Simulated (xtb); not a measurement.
# doublet [Si2NH7O2]+ at 3 levels

We compute a comparison of 3 runs (GFN2-xTB, GFN0-xTB, GFN1-xTB) of doublet [Si2NH7O2]+. 

The results are computed with xtb 6.7.1.

12 further runs of the same task are left out: 12 set aside as unsound or not needed.

### Step 1. Starting point

The species is [Si2NH7O2]+ (12 atoms), meant as a doublet with charge +1. SMILES of the parent species: `O[SiH2]N[SiH2]O`. The coordinates come from a PBE0-D4/def2-TZVP relaxation. This is one conformer, not always the lowest. That shape belongs to the parent species and isn't relaxed for this state.

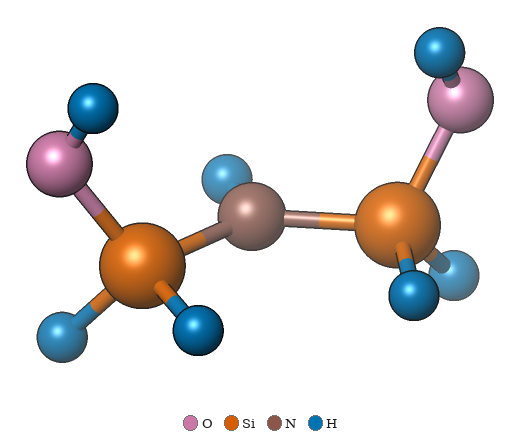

Viewed from a chosen angle; oxygen pink, silicon orange, nitrogen brown, hydrogen blue.

### Step 2. Energy and gradient at GFN2-xTB (run 1)

File input.inp:

```
$chrg 1
$spin 1
$end
```

File input.xyz:

```xyz
12

O     -2.349900    -1.204900     0.032600
Si    -0.720900    -1.439500     0.069200
N      0.180000    -0.174300    -0.673000
Si     1.329500     0.912100     0.006300
O      0.877000     2.492800    -0.075100
H     -2.702600    -0.444400     0.496500
H     -0.553400    -2.713200    -0.665000
H     -0.216100    -1.523400     1.462900
H      0.039400    -0.078400    -1.671500
H      1.511700     0.470800     1.412100
H      2.597900     0.891500    -0.755700
H      0.084500     2.755600     0.394600
```

Launch:

```
$ xtb input.xyz -I input.inp --json --grad --gfn 2 > input.out 2> xtb.err
```

Standard output:

```text
* xtb version 6.7.1
[...]
          :  # basis functions                  39          :
[...]
          :  # electrons                        31          :
[...]
          :  Hamiltonian                  GFN2-xTB          :
[...]
          :  net charge                          1          :
          :  unpaired electrons                  1          :
[...]
   *** convergence criteria satisfied after 18 iterations ***
[...]
         ::                     SUMMARY                     ::
         :::::::::::::::::::::::::::::::::::::::::::::::::::::
         :: total energy             -17.733259084048 Eh    ::
         :: gradient norm              0.074002384564 Eh/a0 ::
         :: HOMO-LUMO gap              6.322845428661 eV    ::
         ::.................................................::
         :: SCC energy               -17.871999093581 Eh    ::
         :: -> isotropic ES            0.150686183938 Eh    ::
         :: -> anisotropic ES         -0.002485141515 Eh    ::
         :: -> anisotropic XC          0.004138484176 Eh    ::
         :: -> dispersion             -0.006013723096 Eh    ::
         :: repulsion energy           0.138740009533 Eh    ::
         :: add. restraining           0.000000000000 Eh    ::
         :: total charge               1.000000000000 e     ::
         :::::::::::::::::::::::::::::::::::::::::::::::::::::
[...]
        16        1.2809           -0.5955912             -16.2069 (HOMO)
        17                         -0.3632309              -9.8840 (LUMO)
[...]
     #   Z          covCN         q      C6AA      α(0)
     1   8 O        1.575    -0.412    21.134     6.203
     2  14 Si       3.510     0.562    98.637    19.197
     3   7 N        2.501    -0.374    29.715     8.095
     4  14 Si       3.510     0.562    98.639    19.197
     5   8 O        1.575    -0.412    21.134     6.203
     6   1 H        0.810     0.347     0.595     1.211
     7   1 H        0.913     0.068     2.106     2.270
     8   1 H        0.912     0.016     2.795     2.615
     9   1 H        0.862     0.211     1.053     1.608
    10   1 H        0.912     0.016     2.791     2.613
    11   1 H        0.913     0.069     2.102     2.268
    12   1 H        0.810     0.347     0.595     1.211
[...]
     #   Z sym  total        # sym  WBO       # sym  WBO       # sym  WBO
 ---------------------------------------------------------------------------
     1   8 O    2.256 --     2 Si   1.279     6 H    0.854
     2  14 Si   3.840 --     1 O    1.279     3 N    0.998     8 H    0.778
                             7 H    0.739
     3   7 N    3.265 --     4 Si   1.000     2 Si   0.998     9 H    0.936
     4  14 Si   3.841 --     5 O    1.279     3 N    1.000    10 H    0.778
                            11 H    0.738
     5   8 O    2.257 --     4 Si   1.279    12 H    0.854
     6   1 H    0.878 --     1 O    0.854
     7   1 H    0.865 --     2 Si   0.739
     8   1 H    0.904 --     2 Si   0.778
     9   1 H    0.954 --     3 N    0.936
    10   1 H    0.905 --     4 Si   0.778
    11   1 H    0.865 --     4 Si   0.738
[...]
molecular dipole:
                 x           y           z       tot (Debye)
 q only:        0.273      -0.223       0.413
   full:        0.174      -0.140       0.255       0.863
molecular quadrupole (traceless):
[...]
          | TOTAL ENERGY              -17.733259084048 Eh   |
          | GRADIENT NORM               0.074002384564 Eh/α |
          | HOMO-LUMO GAP               6.322845428661 eV   |
           -------------------------------------------------
[...]
```

Standard error:

```text
normal termination of xtb
```

Run time: 0.051 s. Hardware: 1 thread of Intel Xeon Platinum 8488C (Sapphire Rapids), shared host.

### Step 3. Energy and gradient at GFN0-xTB (run 2)

File xtb.inp:

```
$chrg 1
$spin 1
$end
```

File coord:

```
$coord
     -4.440667420258     -2.276931007562      0.061605071663  o
     -1.362303563243     -2.720260756399      0.130769047824  si
      0.340150702433     -0.329379263522     -1.271785681873  n
      2.512390882690      1.723619198271      0.011905274585  si
      1.657289811297      4.710709283467     -0.141918431959  o
     -5.107173824414     -0.839794289784      0.938249020877  h
     -1.045774437368     -5.127204921335     -1.256667872876  h
     -0.408369815532     -2.878808778255      2.764480347715  h
      0.074455209310     -0.148154528171     -3.158677217312  h
      2.856698982597      0.889683059474      2.668482260584  h
      4.909319499165      1.684690840104     -1.428066032380  h
      0.159681857531      5.207329309019      0.745685928777  h
$end
```

Launch:

```
$ xtb coord --gfn 0 --grad --input xtb.inp > coord.out
```

Standard output, cut to the lines that bear on the results:

```text
* xtb version 6.7.1
[...]
          :  # basis functions                  46          :
[...]
          :  # electrons                        31          :
[...]
 Zeroth order Hamiltonian       ...        0 min,  0.000 sec ( 10.034%)
[...]
         ::                     SUMMARY                     ::
         :::::::::::::::::::::::::::::::::::::::::::::::::::::
         :: total energy             -15.258634017007 Eh    ::
         :: gradient norm              0.056527529268 Eh/a0 ::
         :: HOMO-LUMO gap              5.590684100728 eV    ::
         ::.................................................::
         :: H0 energy                -16.538107833584 Eh    ::
         :: repulsion energy           0.153776828819 Eh    ::
         :: electrostat energy         1.128430526576 Eh    ::
         :: -> Gsolv                   0.000000000000 Eh    ::
         ::    -> Gsasa                0.000000000000 Eh    ::
         ::    -> Gshift               0.000000000000 Eh    ::
         :: dispersion energy         -0.002733538819 Eh    ::
         :: short-range corr.         -0.000000000000 Eh    ::
         :: add. restraining           0.000000000000 Eh    ::
         :: total charge               1.000000000000 e     ::
         :::::::::::::::::::::::::::::::::::::::::::::::::::::
[...]
        16        1.3612           -0.4364968             -11.8777 (HOMO)
        17                         -0.2310430              -6.2870 (LUMO)
[...]
          | TOTAL ENERGY              -15.258634017007 Eh   |
          | GRADIENT NORM               0.056527529268 Eh/α |
          | HOMO-LUMO GAP               5.590684100728 eV   |
           -------------------------------------------------
[...]
```

Standard error:

```text
normal termination of xtb
```

Wall time 0.044 s (1 thread of Intel Xeon Platinum 8488C (Sapphire Rapids), shared host).

### Step 4. Energy and forces at GFN1-xTB (run 3)

File mol.xyz:

```xyz
12
start
O     -2.349900    -1.204900     0.032600
Si    -0.720900    -1.439500     0.069200
N      0.180000    -0.174300    -0.673000
Si     1.329500     0.912100     0.006300
O      0.877000     2.492800    -0.075100
H     -2.702600    -0.444400     0.496500
H     -0.553400    -2.713200    -0.665000
H     -0.216100    -1.523400     1.462900
H      0.039400    -0.078400    -1.671500
H      1.511700     0.470800     1.412100
H      2.597900     0.891500    -0.755700
H      0.084500     2.755600     0.394600
```

Launch:

```
$ xtb --gfn 1 --grad --chrg 1 -u 1 -- mol.xyz > out.txt
```

Standard output:

```text
* xtb version 6.7.1
[...]
          :  # basis functions                  46          :
[...]
          :  # electrons                        31          :
[...]
          :  Hamiltonian                  GFN1-xTB          :
[...]
          :  net charge                          1          :
          :  unpaired electrons                  1          :
[...]
   *** convergence criteria satisfied after 16 iterations ***
[...]
         ::                     SUMMARY                     ::
         :::::::::::::::::::::::::::::::::::::::::::::::::::::
         :: total energy             -19.797178679116 Eh    ::
         :: gradient norm              0.086039832093 Eh/a0 ::
         :: HOMO-LUMO gap              7.131900223249 eV    ::
         ::.................................................::
         :: SCC energy               -19.940047932379 Eh    ::
         :: -> electrostatic           0.140603547126 Eh    ::
         :: repulsion energy           0.147023699442 Eh    ::
         :: dispersion energy         -0.004154446179 Eh    ::
         :: halogen bond corr.         0.000000000000 Eh    ::
         :: add. restraining           0.000000000000 Eh    ::
         :: total charge               1.000000000000 e     ::
         :::::::::::::::::::::::::::::::::::::::::::::::::::::
[...]
        16        1.3577           -0.6165609             -16.7775 (HOMO)
        17                         -0.3544684              -9.6456 (LUMO)
[...]
     #   Z sym  total        # sym  WBO       # sym  WBO       # sym  WBO
 ---------------------------------------------------------------------------
     1   8 O    2.287 --     2 Si   1.441     6 H    0.796
     2  14 Si   4.333 --     1 O    1.441     3 N    1.077     8 H    0.826
                             7 H    0.792     4 Si   0.101
     3   7 N    3.189 --     4 Si   1.079     2 Si   1.077     9 H    0.856
     4  14 Si   4.335 --     5 O    1.441     3 N    1.079    10 H    0.826
                            11 H    0.792     2 Si   0.101
     5   8 O    2.287 --     4 Si   1.441    12 H    0.796
     6   1 H    0.840 --     1 O    0.796
     7   1 H    0.867 --     2 Si   0.792
     8   1 H    0.902 --     2 Si   0.826
     9   1 H    0.932 --     3 N    0.856
    10   1 H    0.903 --     4 Si   0.826
    11   1 H    0.868 --     4 Si   0.792
[...]
          | TOTAL ENERGY              -19.797178679116 Eh   |
          | GRADIENT NORM               0.086039832093 Eh/α |
          | HOMO-LUMO GAP               7.131900223249 eV   |
           -------------------------------------------------
[...]
```

Standard error:

```text
normal termination of xtb
```

Wall time 0.047 s (1 thread of Intel Xeon Platinum 8488C (Sapphire Rapids), shared host).

### Step 5. Overview of the runs

```tsv
run	level	energy (Eh)	HOMO energy (eV)	LUMO energy (eV)	dispersion energy (kJ/mol)	wall time
1	GFN2-xTB	-17.733259	-16.21	-9.88	-15.79	0.051 s
2	GFN0-xTB	-15.258634	-11.88	-6.29	-7.18	0.044 s
3	GFN1-xTB	-19.797179	-16.78	-9.65	-10.91	0.047 s
```

### Step 6. Outcome

| quantity | value |
| --- | --- |
| run 3: total energy | -19.79718 Eh |
| run 3: HOMO energy (partly filled) | -16.78 eV |
| run 3: LUMO energy | -9.65 eV |
| run 3: dispersion energy | -10.91 kJ/mol |
| run 3: largest force on an atom | 2.147 eV/Å |

Force-field and semi-empirical energies have zeros of their own, so their totals don't compare. All runs together took 0.14 s, the longest 0.051 s.
